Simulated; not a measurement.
# The band structure of 1T-MgCl₂ 4 layers in an electric field

1T-MgCl₂ 4 layers, a = 3.624 Å in the plane. A PBE calculation by the program (a plane-wave cutoff of 420 eV and 18 × 18 × 1 k-points). The field stands at right angles to the layer. Each panel has its zero at its own valence-band top.

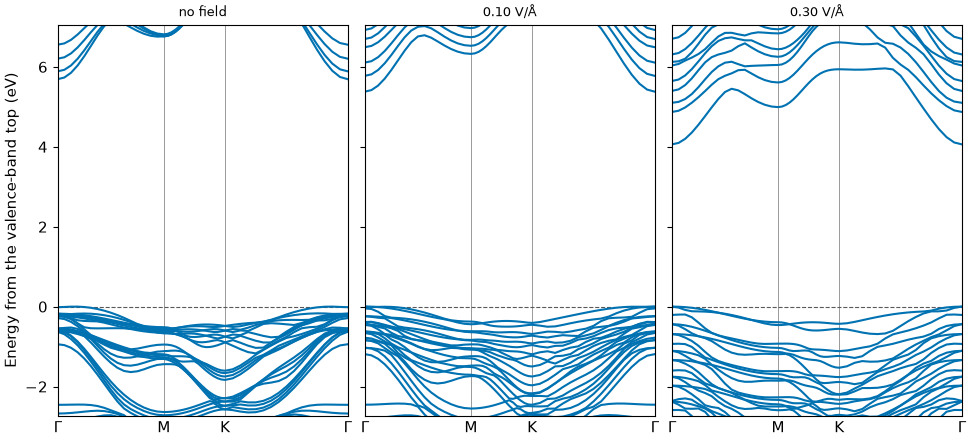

| field | gap on the path (eV) | smallest vertical gap (eV) | valence top | conduction bottom |
| --- | --- | --- | --- | --- |
| no field | 5.69 | 5.71 | between Γ and K (about 12 % of the way from Γ) | Γ |
| 0.10 V/Å | 5.38 | 5.38 | Γ | Γ |
| 0.30 V/Å | 4.06 | 4.06 | Γ | Γ |

The gap on this path is largest with no field, 5.69 eV, and smallest with 0.30 V/Å, 4.06 eV. PBE as a rule gives too small a gap, so the measured one is probably larger.

Measured cost of the runs behind these results (PBE-D3(BJ), MgCl2, 12 atoms, k-mesh 18×18×1, cutoff 420 eV), all on 4 threads of Intel Xeon at 2.50GHz (Skylake/Cascade Lake), shared host:

| run | runs | wall time |
| --- | --- | --- |
| SCF, bands and DOS | 1 | 89 s |
| SCF and bands | 2 | 83 to 92 s each |
